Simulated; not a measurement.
# States layer by layer in TaSi₂N₄ bilayer

The density of states of TaSi₂N₄ bilayer, projected onto the atoms of each layer (PBE-D3(BJ), 18 × 18 k-points in the plane). Symbols along the top name the layers, the dashed line is the Fermi level. The brightest or darkest 1 % of values share one colour.

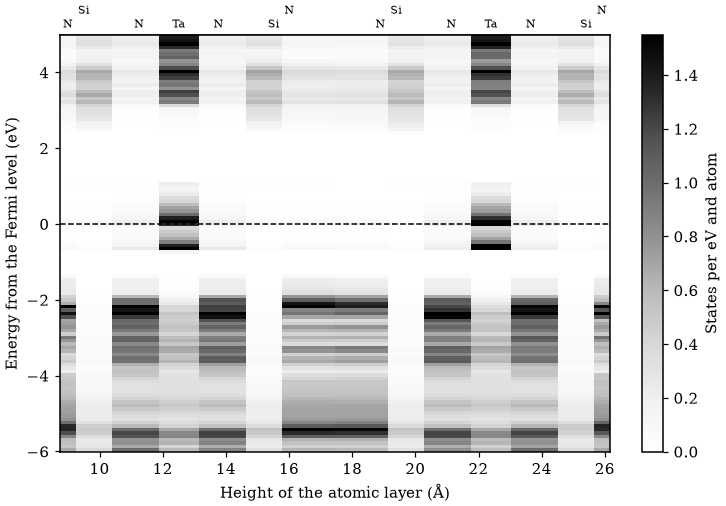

Within 1 eV of the Fermi level the Ta layers at 12.5 and 22.4 Å have the most states, 0.76 per eV and atom, and the Si layers at 9.5, 15.5, 19.4 and 25.4 Å the fewest, 0.01. Spin–orbit coupling is left out. The sheet is a model: the run doesn't tell whether it can be made.

Values given without a source come from calculations.

Run time: 2 min on 4 threads of Intel Xeon Platinum 8488C (Sapphire Rapids), shared host (SCF, bands and DOS, PBE-D3(BJ), spin-polarised, TaSi2N4, 14 atoms, k-mesh 18×18×1, cutoff 420 eV).
